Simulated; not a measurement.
# Molecular dynamics of ZnH$_{2}$S$_{2}$ (part 1 of 4)

- system: ZnH$_{2}$S$_{2}$, SMILES [SH][Zn][SH]
- method: RKS B3LYP-D4/def2-SVP

It belongs to a series of runs on one base structure; here: dynamics from the start. Figures and captions count atoms from 1; the log counts them from 0 in places.

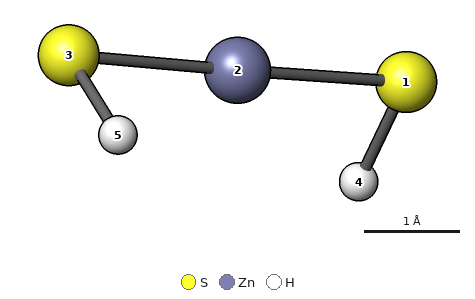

*The starting structure (ball-and-stick view, seen at a tilt; atoms are numbered from 1 in the order of the input). Sticks mark near contacts.*

Bond lengths as drawn: H–S 1.36 Å and S–Zn 2.19 Å.

Input file:
```yaml
crystal:
  periodic: [false, false, false]
  atoms:
    - { symbol: S, position_ang: [-0.732091, 0.313371, -2.076762] }
    - { symbol: Zn, position_ang: [0.130256, 0.326578, -0.065231] }
    - { symbol: S, position_ang: [1.003885, 0.372769, 1.940972] }
    - { symbol: H, position_ang: [-1.897218, -0.224023, -1.638131] }
    - { symbol: H, position_ang: [1.545067, -0.862295, 1.797851] }
basis:
  gaussian: { orbitals: def2-SVP }
hamiltonian:
  xc: b3lyp
  dispersion: d4
md:
  timestep: 0.25
  n_steps: 150
  ensemble: nvt_langevin
  temperature: 100.0
  initial_velocities: maxwell_boltzmann
  seed: 425233
  friction: 0.005
scf:
  lower_state_search: "off"
```

Run on 1 thread of an Arm (aarch64) CPU, shared host.

Run as:
```bash
dft run input.yaml --threads 1 --pin off --max-ram 2048MiB --backend cpu --events-out ev --progress --plain --runs-dir out
```

What the program printed:
```
Engine: dft, aarch64-unknown-linux-gnu
Functional definition: B3LYP
  parameter a0 = 0.2
  parameter ax = 0.72
  parameter ac = 0.81
  exchange = (1 - a0 - ax)*slater_x + ax*b88_x + a0*exact_x
  correlation = (1 - ac)*vwn_rpa_c + ac*lyp_c
these checks for a lower state are left out or cut short: stability, starts, cluster_reference, orbital_swaps, neighbouring_geometries, increment
769 factors; integrals over basis functions are off by at most 2.3e-4 eV
mean field evaluation 1: about -70110.6778 eV, gradient 3.7e1 eV
mean field evaluation 2: about -70107.4735 eV, gradient 5.6e1 eV
mean field evaluation 4: about -70113.3673 eV, gradient 9.5e-1 eV
mean field evaluation 8: about -70113.4231 eV, gradient 2.9e-2 eV
mean field evaluation 16: about -70113.4231 eV, gradient 2.2e-6 eV
mean field -70113.42309185 eV, -2576.6207740405 hartree, gradient 2.2e-6 eV, S^2 0.000000; 0 other end points of the search recorded, 0 dependent functions left out
the calculation of the forces begins
reference -70113.42330876 eV, -2576.6207820119 hartree; 32, 32 occupied and 45, 45 virtual orbitals, 769 factors
md step     0: t =     0.00 fs  T =    80.0 K  F+E_penalty+E_count = -70113.58849935 eV  E_kin = 0.051704 eV  (13 SCF iters)
these checks for a lower state are left out or cut short: stability, starts, cluster_reference, orbital_swaps, neighbouring_geometries, increment
769 factors; integrals over basis functions are off by at most 2.3e-4 eV
mean field -70113.42306541 eV, -2576.6207730686 hartree, gradient 2.1e-6 eV, S^2 0.000000; 0 other end points of the search recorded, 0 dependent functions left out
the calculation of the forces begins
reference -70113.42328229 eV, -2576.6207810391 hartree; 32, 32 occupied and 45, 45 virtual orbitals, 769 factors
md step     1: t =     0.25 fs  T =    78.8 K  F+E_penalty+E_count = -70113.58847422 eV  E_kin = 0.050956 eV  (13 SCF iters)
[... from here on the SCF iterations and repeated set-up lines of each step are left out, up to the last step ...]
md step     2: t =     0.50 fs  T =    79.1 K  F+E_penalty+E_count = -70113.58840196 eV  E_kin = 0.051120 eV  (13 SCF iters)
md step     3: t =     0.75 fs  T =    81.7 K  F+E_penalty+E_count = -70113.58828692 eV  E_kin = 0.052807 eV  (13 SCF iters)
md step     4: t =     1.00 fs  T =    80.2 K  F+E_penalty+E_count = -70113.58813821 eV  E_kin = 0.051825 eV  (13 SCF iters)
md step     5: t =     1.25 fs  T =    80.5 K  F+E_penalty+E_count = -70113.58794807 eV  E_kin = 0.052050 eV  (13 SCF iters)
md step     6: t =     1.50 fs  T =    80.8 K  F+E_penalty+E_count = -70113.58771932 eV  E_kin = 0.052222 eV  (13 SCF iters)
md step     7: t =     1.75 fs  T =    83.0 K  F+E_penalty+E_count = -70113.58746093 eV  E_kin = 0.053625 eV  (13 SCF iters)
md step     8: t =     2.00 fs  T =    83.7 K  F+E_penalty+E_count = -70113.58719191 eV  E_kin = 0.054089 eV  (13 SCF iters)
md step     9: t =     2.25 fs  T =    82.1 K  F+E_penalty+E_count = -70113.58693196 eV  E_kin = 0.053084 eV  (13 SCF iters)
md step    10: t =     2.50 fs  T =    84.7 K  F+E_penalty+E_count = -70113.58668723 eV  E_kin = 0.054713 eV  (13 SCF iters)
md step    11: t =     2.75 fs  T =    81.0 K  F+E_penalty+E_count = -70113.58647505 eV  E_kin = 0.052345 eV  (13 SCF iters)
md step    12: t =     3.00 fs  T =    78.9 K  F+E_penalty+E_count = -70113.58627263 eV  E_kin = 0.050979 eV  (13 SCF iters)
md step    13: t =     3.25 fs  T =    77.5 K  F+E_penalty+E_count = -70113.58607745 eV  E_kin = 0.050118 eV  (13 SCF iters)
md step    14: t =     3.50 fs  T =    75.0 K  F+E_penalty+E_count = -70113.58590488 eV  E_kin = 0.048463 eV  (13 SCF iters)
md step    15: t =     3.75 fs  T =    74.3 K  F+E_penalty+E_count = -70113.58573887 eV  E_kin = 0.047999 eV  (13 SCF iters)
md step    16: t =     4.00 fs  T =    77.3 K  F+E_penalty+E_count = -70113.58556084 eV  E_kin = 0.049928 eV  (13 SCF iters)
md step    17: t =     4.25 fs  T =    73.0 K  F+E_penalty+E_count = -70113.58536672 eV  E_kin = 0.047180 eV  (13 SCF iters)
md step    18: t =     4.50 fs  T =    71.8 K  F+E_penalty+E_count = -70113.58516565 eV  E_kin = 0.046427 eV  (13 SCF iters)
md step    19: t =     4.75 fs  T =    69.1 K  F+E_penalty+E_count = -70113.58495833 eV  E_kin = 0.044660 eV  (13 SCF iters)
md step    20: t =     5.00 fs  T =    65.2 K  F+E_penalty+E_count = -70113.58472434 eV  E_kin = 0.042107 eV  (13 SCF iters)
md step    21: t =     5.25 fs  T =    66.4 K  F+E_penalty+E_count = -70113.58447229 eV  E_kin = 0.042918 eV  (13 SCF iters)
md step    22: t =     5.50 fs  T =    64.1 K  F+E_penalty+E_count = -70113.58420673 eV  E_kin = 0.041447 eV  (13 SCF iters)
md step    23: t =     5.75 fs  T =    63.9 K  F+E_penalty+E_count = -70113.58390066 eV  E_kin = 0.041294 eV  (13 SCF iters)
md step    24: t =     6.00 fs  T =    62.0 K  F+E_penalty+E_count = -70113.58356228 eV  E_kin = 0.040080 eV  (13 SCF iters)
md step    25: t =     6.25 fs  T =    59.9 K  F+E_penalty+E_count = -70113.58320297 eV  E_kin = 0.038734 eV  (12 SCF iters)
md step    26: t =     6.50 fs  T =    58.0 K  F+E_penalty+E_count = -70113.58282540 eV  E_kin = 0.037464 eV  (12 SCF iters)
md step    27: t =     6.75 fs  T =    55.0 K  F+E_penalty+E_count = -70113.58245284 eV  E_kin = 0.035515 eV  (12 SCF iters)
md step    28: t =     7.00 fs  T =    53.7 K  F+E_penalty+E_count = -70113.58209460 eV  E_kin = 0.034686 eV  (12 SCF iters)
md step    29: t =     7.25 fs  T =    52.6 K  F+E_penalty+E_count = -70113.58174591 eV  E_kin = 0.033986 eV  (12 SCF iters)
md step    30: t =     7.50 fs  T =    52.2 K  F+E_penalty+E_count = -70113.58139737 eV  E_kin = 0.033715 eV  (12 SCF iters)
md step    31: t =     7.75 fs  T =    50.8 K  F+E_penalty+E_count = -70113.58105169 eV  E_kin = 0.032833 eV  (12 SCF iters)
md step    32: t =     8.00 fs  T =    50.8 K  F+E_penalty+E_count = -70113.58072913 eV  E_kin = 0.032820 eV  (12 SCF iters)
md step    33: t =     8.25 fs  T =    50.9 K  F+E_penalty+E_count = -70113.58042530 eV  E_kin = 0.032900 eV  (12 SCF iters)
md step    34: t =     8.50 fs  T =    50.3 K  F+E_penalty+E_count = -70113.58014066 eV  E_kin = 0.032477 eV  (12 SCF iters)
md step    35: t =     8.75 fs  T =    51.7 K  F+E_penalty+E_count = -70113.57987171 eV  E_kin = 0.033392 eV  (12 SCF iters)
md step    36: t =     9.00 fs  T =    51.6 K  F+E_penalty+E_count = -70113.57961668 eV  E_kin = 0.033328 eV  (12 SCF iters)
md step    37: t =     9.25 fs  T =    50.8 K  F+E_penalty+E_count = -70113.57936716 eV  E_kin = 0.032808 eV  (12 SCF iters)
md step    38: t =     9.50 fs  T =    52.5 K  F+E_penalty+E_count = -70113.57910377 eV  E_kin = 0.033961 eV  (12 SCF iters)
md step    39: t =     9.75 fs  T =    51.9 K  F+E_penalty+E_count = -70113.57882024 eV  E_kin = 0.033520 eV  (12 SCF iters)
md step    40: t =    10.00 fs  T =    50.5 K  F+E_penalty+E_count = -70113.57853621 eV  E_kin = 0.032639 eV  (12 SCF iters)
md step    41: t =    10.25 fs  T =    47.3 K  F+E_penalty+E_count = -70113.57826879 eV  E_kin = 0.030566 eV  (12 SCF iters)
md step    42: t =    10.50 fs  T =    48.2 K  F+E_penalty+E_count = -70113.57800191 eV  E_kin = 0.031168 eV  (12 SCF iters)
md step    43: t =    10.75 fs  T =    46.6 K  F+E_penalty+E_count = -70113.57774862 eV  E_kin = 0.030106 eV  (12 SCF iters)
md step    44: t =    11.00 fs  T =    47.2 K  F+E_penalty+E_count = -70113.57752640 eV  E_kin = 0.030536 eV  (12 SCF iters)
md step    45: t =    11.25 fs  T =    47.3 K  F+E_penalty+E_count = -70113.57732010 eV  E_kin = 0.030599 eV  (13 SCF iters)
md step    46: t =    11.50 fs  T =    48.7 K  F+E_penalty+E_count = -70113.57713481 eV  E_kin = 0.031482 eV  (12 SCF iters)
md step    47: t =    11.75 fs  T =    47.5 K  F+E_penalty+E_count = -70113.57697647 eV  E_kin = 0.030668 eV  (12 SCF iters)
md step    48: t =    12.00 fs  T =    45.7 K  F+E_penalty+E_count = -70113.57683543 eV  E_kin = 0.029530 eV  (12 SCF iters)
md step    49: t =    12.25 fs  T =    43.6 K  F+E_penalty+E_count = -70113.57670520 eV  E_kin = 0.028189 eV  (12 SCF iters)
md step    50: t =    12.50 fs  T =    43.4 K  F+E_penalty+E_count = -70113.57657963 eV  E_kin = 0.028057 eV  (12 SCF iters)
md step    51: t =    12.75 fs  T =    42.4 K  F+E_penalty+E_count = -70113.57646450 eV  E_kin = 0.027393 eV  (12 SCF iters)
md step    52: t =    13.00 fs  T =    41.6 K  F+E_penalty+E_count = -70113.57636675 eV  E_kin = 0.026916 eV  (12 SCF iters)
md step    53: t =    13.25 fs  T =    42.6 K  F+E_penalty+E_count = -70113.57629265 eV  E_kin = 0.027527 eV  (12 SCF iters)
md step    54: t =    13.50 fs  T =    42.6 K  F+E_penalty+E_count = -70113.57624647 eV  E_kin = 0.027549 eV  (12 SCF iters)
md step    55: t =    13.75 fs  T =    41.1 K  F+E_penalty+E_count = -70113.57623252 eV  E_kin = 0.026531 eV  (12 SCF iters)
md step    56: t =    14.00 fs  T =    40.4 K  F+E_penalty+E_count = -70113.57625319 eV  E_kin = 0.026127 eV  (12 SCF iters)
md step    57: t =    14.25 fs  T =    43.3 K  F+E_penalty+E_count = -70113.57628651 eV  E_kin = 0.027992 eV  (12 SCF iters)
md step    58: t =    14.50 fs  T =    43.4 K  F+E_penalty+E_count = -70113.57632504 eV  E_kin = 0.028067 eV  (12 SCF iters)
md step    59: t =    14.75 fs  T =    43.0 K  F+E_penalty+E_count = -70113.57637021 eV  E_kin = 0.027806 eV  (12 SCF iters)
md step    60: t =    15.00 fs  T =    45.3 K  F+E_penalty+E_count = -70113.57641815 eV  E_kin = 0.029300 eV  (12 SCF iters)
md step    61: t =    15.25 fs  T =    45.3 K  F+E_penalty+E_count = -70113.57645609 eV  E_kin = 0.029299 eV  (13 SCF iters)
md step    62: t =    15.50 fs  T =    47.9 K  F+E_penalty+E_count = -70113.57647519 eV  E_kin = 0.030965 eV  (12 SCF iters)
md step    63: t =    15.75 fs  T =    50.7 K  F+E_penalty+E_count = -70113.57649001 eV  E_kin = 0.032773 eV  (12 SCF iters)
md step    64: t =    16.00 fs  T =    52.7 K  F+E_penalty+E_count = -70113.57651355 eV  E_kin = 0.034033 eV  (13 SCF iters)
md step    65: t =    16.25 fs  T =    52.9 K  F+E_penalty+E_count = -70113.57653062 eV  E_kin = 0.034195 eV  (13 SCF iters)
md step    66: t =    16.50 fs  T =    53.6 K  F+E_penalty+E_count = -70113.57654191 eV  E_kin = 0.034613 eV  (13 SCF iters)
md step    67: t =    16.75 fs  T =    52.0 K  F+E_penalty+E_count = -70113.57657092 eV  E_kin = 0.033618 eV  (12 SCF iters)
md step    68: t =    17.00 fs  T =    48.9 K  F+E_penalty+E_count = -70113.57660436 eV  E_kin = 0.031621 eV  (12 SCF iters)
md step    69: t =    17.25 fs  T =    49.3 K  F+E_penalty+E_count = -70113.57663052 eV  E_kin = 0.031839 eV  (12 SCF iters)
md step    70: t =    17.50 fs  T =    49.5 K  F+E_penalty+E_count = -70113.57665129 eV  E_kin = 0.031992 eV  (12 SCF iters)
md step    71: t =    17.75 fs  T =    47.1 K  F+E_penalty+E_count = -70113.57667188 eV  E_kin = 0.030447 eV  (12 SCF iters)
md step    72: t =    18.00 fs  T =    45.9 K  F+E_penalty+E_count = -70113.57670232 eV  E_kin = 0.029634 eV  (12 SCF iters)
md step    73: t =    18.25 fs  T =    43.0 K  F+E_penalty+E_count = -70113.57673471 eV  E_kin = 0.027772 eV  (12 SCF iters)
md step    74: t =    18.50 fs  T =    41.5 K  F+E_penalty+E_count = -70113.57676019 eV  E_kin = 0.026807 eV  (12 SCF iters)
md step    75: t =    18.75 fs  T =    41.2 K  F+E_penalty+E_count = -70113.57682070 eV  E_kin = 0.026607 eV  (12 SCF iters)
md step    76: t =    19.00 fs  T =    43.9 K  F+E_penalty+E_count = -70113.57690887 eV  E_kin = 0.028349 eV  (12 SCF iters)
md step    77: t =    19.25 fs  T =    41.8 K  F+E_penalty+E_count = -70113.57699491 eV  E_kin = 0.027041 eV  (12 SCF iters)
md step    78: t =    19.50 fs  T =    41.6 K  F+E_penalty+E_count = -70113.57709466 eV  E_kin = 0.026876 eV  (12 SCF iters)
md step    79: t =    19.75 fs  T =    40.9 K  F+E_penalty+E_count = -70113.57719059 eV  E_kin = 0.026413 eV  (12 SCF iters)
md step    80: t =    20.00 fs  T =    42.6 K  F+E_penalty+E_count = -70113.57727604 eV  E_kin = 0.027517 eV  (12 SCF iters)
md step    81: t =    20.25 fs  T =    39.2 K  F+E_penalty+E_count = -70113.57735466 eV  E_kin = 0.025356 eV  (12 SCF iters)
md step    82: t =    20.50 fs  T =    36.4 K  F+E_penalty+E_count = -70113.57741873 eV  E_kin = 0.023556 eV  (12 SCF iters)
md step    83: t =    20.75 fs  T =    38.0 K  F+E_penalty+E_count = -70113.57746690 eV  E_kin = 0.024537 eV  (12 SCF iters)
md step    84: t =    21.00 fs  T =    38.0 K  F+E_penalty+E_count = -70113.57749802 eV  E_kin = 0.024554 eV  (12 SCF iters)
md step    85: t =    21.25 fs  T =    37.5 K  F+E_penalty+E_count = -70113.57750438 eV  E_kin = 0.024229 eV  (12 SCF iters)
md step    86: t =    21.50 fs  T =    37.3 K  F+E_penalty+E_count = -70113.57749070 eV  E_kin = 0.024120 eV  (12 SCF iters)
md step    87: t =    21.75 fs  T =    36.1 K  F+E_penalty+E_count = -70113.57744011 eV  E_kin = 0.023323 eV  (12 SCF iters)
md step    88: t =    22.00 fs  T =    36.9 K  F+E_penalty+E_count = -70113.57734856 eV  E_kin = 0.023845 eV  (12 SCF iters)
md step    89: t =    22.25 fs  T =    38.1 K  F+E_penalty+E_count = -70113.57724465 eV  E_kin = 0.024650 eV  (12 SCF iters)
md step    90: t =    22.50 fs  T =    35.9 K  F+E_penalty+E_count = -70113.57713281 eV  E_kin = 0.023175 eV  (12 SCF iters)
md step    91: t =    22.75 fs  T =    36.6 K  F+E_penalty+E_count = -70113.57701549 eV  E_kin = 0.023656 eV  (12 SCF iters)
md step    92: t =    23.00 fs  T =    37.9 K  F+E_penalty+E_count = -70113.57689821 eV  E_kin = 0.024474 eV  (12 SCF iters)
md step    93: t =    23.25 fs  T =    36.3 K  F+E_penalty+E_count = -70113.57677708 eV  E_kin = 0.023481 eV  (12 SCF iters)
md step    94: t =    23.50 fs  T =    36.5 K  F+E_penalty+E_count = -70113.57666885 eV  E_kin = 0.023578 eV  (12 SCF iters)
md step    95: t =    23.75 fs  T =    37.2 K  F+E_penalty+E_count = -70113.57657785 eV  E_kin = 0.024028 eV  (12 SCF iters)
md step    96: t =    24.00 fs  T =    38.3 K  F+E_penalty+E_count = -70113.57649111 eV  E_kin = 0.024774 eV  (12 SCF iters)
md step    97: t =    24.25 fs  T =    36.8 K  F+E_penalty+E_count = -70113.57643523 eV  E_kin = 0.023768 eV  (12 SCF iters)
md step    98: t =    24.50 fs  T =    37.2 K  F+E_penalty+E_count = -70113.57642054 eV  E_kin = 0.024033 eV  (13 SCF iters)
md step    99: t =    24.75 fs  T =    35.9 K  F+E_penalty+E_count = -70113.57640723 eV  E_kin = 0.023215 eV  (13 SCF iters)
md step   100: t =    25.00 fs  T =    38.7 K  F+E_penalty+E_count = -70113.57641428 eV  E_kin = 0.024988 eV  (13 SCF iters)
md step   101: t =    25.25 fs  T =    38.0 K  F+E_penalty+E_count = -70113.57643653 eV  E_kin = 0.024534 eV  (13 SCF iters)
md step   102: t =    25.50 fs  T =    37.1 K  F+E_penalty+E_count = -70113.57646984 eV  E_kin = 0.023967 eV  (13 SCF iters)
md step   103: t =    25.75 fs  T =    36.3 K  F+E_penalty+E_count = -70113.57651996 eV  E_kin = 0.023488 eV  (13 SCF iters)
md step   104: t =    26.00 fs  T =    35.5 K  F+E_penalty+E_count = -70113.57657157 eV  E_kin = 0.022961 eV  (13 SCF iters)
md step   105: t =    26.25 fs  T =    36.7 K  F+E_penalty+E_count = -70113.57660715 eV  E_kin = 0.023689 eV  (13 SCF iters)
md step   106: t =    26.50 fs  T =    36.2 K  F+E_penalty+E_count = -70113.57659330 eV  E_kin = 0.023424 eV  (13 SCF iters)
md step   107: t =    26.75 fs  T =    38.1 K  F+E_penalty+E_count = -70113.57653039 eV  E_kin = 0.024650 eV  (13 SCF iters)
md step   108: t =    27.00 fs  T =    37.5 K  F+E_penalty+E_count = -70113.57642056 eV  E_kin = 0.024243 eV  (13 SCF iters)
md step   109: t =    27.25 fs  T =    34.4 K  F+E_penalty+E_count = -70113.57625169 eV  E_kin = 0.022226 eV  (13 SCF iters)
md step   110: t =    27.50 fs  T =    32.9 K  F+E_penalty+E_count = -70113.57602133 eV  E_kin = 0.021232 eV  (13 SCF iters)
md step   111: t =    27.75 fs  T =    33.7 K  F+E_penalty+E_count = -70113.57575669 eV  E_kin = 0.021773 eV  (13 SCF iters)
md step   112: t =    28.00 fs  T =    34.9 K  F+E_penalty+E_count = -70113.57547351 eV  E_kin = 0.022585 eV  (13 SCF iters)
md step   113: t =    28.25 fs  T =    34.2 K  F+E_penalty+E_count = -70113.57517516 eV  E_kin = 0.022113 eV  (13 SCF iters)
md step   114: t =    28.50 fs  T =    34.1 K  F+E_penalty+E_count = -70113.57487444 eV  E_kin = 0.022050 eV  (13 SCF iters)
md step   115: t =    28.75 fs  T =    34.3 K  F+E_penalty+E_count = -70113.57460776 eV  E_kin = 0.022136 eV  (12 SCF iters)
md step   116: t =    29.00 fs  T =    34.2 K  F+E_penalty+E_count = -70113.57437397 eV  E_kin = 0.022135 eV  (12 SCF iters)
md step   117: t =    29.25 fs  T =    34.6 K  F+E_penalty+E_count = -70113.57414933 eV  E_kin = 0.022351 eV  (12 SCF iters)
md step   118: t =    29.50 fs  T =    37.1 K  F+E_penalty+E_count = -70113.57395770 eV  E_kin = 0.023972 eV  (12 SCF iters)
md step   119: t =    29.75 fs  T =    39.2 K  F+E_penalty+E_count = -70113.57379896 eV  E_kin = 0.025342 eV  (12 SCF iters)
md step   120: t =    30.00 fs  T =    40.1 K  F+E_penalty+E_count = -70113.57366770 eV  E_kin = 0.025908 eV  (12 SCF iters)
md step   121: t =    30.25 fs  T =    40.6 K  F+E_penalty+E_count = -70113.57359940 eV  E_kin = 0.026241 eV  (12 SCF iters)
md step   122: t =    30.50 fs  T =    40.8 K  F+E_penalty+E_count = -70113.57358427 eV  E_kin = 0.026400 eV  (13 SCF iters)
md step   123: t =    30.75 fs  T =    41.0 K  F+E_penalty+E_count = -70113.57359873 eV  E_kin = 0.026526 eV  (13 SCF iters)
md step   124: t =    31.00 fs  T =    39.0 K  F+E_penalty+E_count = -70113.57364989 eV  E_kin = 0.025221 eV  (13 SCF iters)
md step   125: t =    31.25 fs  T =    39.2 K  F+E_penalty+E_count = -70113.57369045 eV  E_kin = 0.025318 eV  (13 SCF iters)
md step   126: t =    31.50 fs  T =    43.0 K  F+E_penalty+E_count = -70113.57369569 eV  E_kin = 0.027808 eV  (13 SCF iters)
md step   127: t =    31.75 fs  T =    44.1 K  F+E_penalty+E_count = -70113.57366776 eV  E_kin = 0.028519 eV  (13 SCF iters)
md step   128: t =    32.00 fs  T =    43.3 K  F+E_penalty+E_count = -70113.57361914 eV  E_kin = 0.027964 eV  (12 SCF iters)
md step   129: t =    32.25 fs  T =    45.1 K  F+E_penalty+E_count = -70113.57358989 eV  E_kin = 0.029124 eV  (13 SCF iters)
md step   130: t =    32.50 fs  T =    46.7 K  F+E_penalty+E_count = -70113.57357137 eV  E_kin = 0.030165 eV  (12 SCF iters)
md step   131: t =    32.75 fs  T =    47.9 K  F+E_penalty+E_count = -70113.57355646 eV  E_kin = 0.030969 eV  (13 SCF iters)
md step   132: t =    33.00 fs  T =    48.3 K  F+E_penalty+E_count = -70113.57353872 eV  E_kin = 0.031192 eV  (13 SCF iters)
md step   133: t =    33.25 fs  T =    47.9 K  F+E_penalty+E_count = -70113.57350704 eV  E_kin = 0.030926 eV  (13 SCF iters)
md step   134: t =    33.50 fs  T =    47.6 K  F+E_penalty+E_count = -70113.57346914 eV  E_kin = 0.030778 eV  (13 SCF iters)
md step   135: t =    33.75 fs  T =    48.0 K  F+E_penalty+E_count = -70113.57343537 eV  E_kin = 0.031046 eV  (13 SCF iters)
md step   136: t =    34.00 fs  T =    47.5 K  F+E_penalty+E_count = -70113.57342091 eV  E_kin = 0.030700 eV  (13 SCF iters)
md step   137: t =    34.25 fs  T =    47.1 K  F+E_penalty+E_count = -70113.57341523 eV  E_kin = 0.030418 eV  (13 SCF iters)
md step   138: t =    34.50 fs  T =    45.7 K  F+E_penalty+E_count = -70113.57340432 eV  E_kin = 0.029549 eV  (13 SCF iters)
md step   139: t =    34.75 fs  T =    48.3 K  F+E_penalty+E_count = -70113.57337928 eV  E_kin = 0.031202 eV  (13 SCF iters)
md step   140: t =    35.00 fs  T =    46.7 K  F+E_penalty+E_count = -70113.57334201 eV  E_kin = 0.030200 eV  (13 SCF iters)
md step   141: t =    35.25 fs  T =    45.2 K  F+E_penalty+E_count = -70113.57331691 eV  E_kin = 0.029243 eV  (13 SCF iters)
md step   142: t =    35.50 fs  T =    44.9 K  F+E_penalty+E_count = -70113.57327595 eV  E_kin = 0.029032 eV  (13 SCF iters)
md step   143: t =    35.75 fs  T =    43.5 K  F+E_penalty+E_count = -70113.57319244 eV  E_kin = 0.028142 eV  (13 SCF iters)
md step   144: t =    36.00 fs  T =    42.8 K  F+E_penalty+E_count = -70113.57309641 eV  E_kin = 0.027664 eV  (13 SCF iters)
md step   145: t =    36.25 fs  T =    40.7 K  F+E_penalty+E_count = -70113.57299120 eV  E_kin = 0.026332 eV  (13 SCF iters)
md step   146: t =    36.50 fs  T =    44.8 K  F+E_penalty+E_count = -70113.57287765 eV  E_kin = 0.028964 eV  (13 SCF iters)
md step   147: t =    36.75 fs  T =    43.3 K  F+E_penalty+E_count = -70113.57276927 eV  E_kin = 0.028012 eV  (12 SCF iters)
md step   148: t =    37.00 fs  T =    42.4 K  F+E_penalty+E_count = -70113.57264759 eV  E_kin = 0.027371 eV  (12 SCF iters)
md step   149: t =    37.25 fs  T =    45.8 K  F+E_penalty+E_count = -70113.57250501 eV  E_kin = 0.029576 eV  (12 SCF iters)
these checks for a lower state are left out or cut short: stability, starts, cluster_reference, orbital_swaps, neighbouring_geometries, increment
769 factors; integrals over basis functions are off by at most 2.5e-4 eV
mean field -70113.40667644 eV, -2576.6201707851 hartree, gradient 1.7e-6 eV, S^2 0.000000; 0 other end points of the search recorded, 0 dependent functions left out
the calculation of the forces begins
reference -70113.40689390 eV, -2576.6201787768 hartree; 32, 32 occupied and 45, 45 virtual orbitals, 769 factors
md step   150: t =    37.50 fs  T =    46.9 K  F+E_penalty+E_count = -70113.57233768 eV  E_kin = 0.030333 eV  (12 SCF iters)
```

The B3LYP-D4/def2-SVP dynamics run behind this (5 atoms in its input) needed 4.2 min of wall time on one thread (processor not recorded). The program was a development build.
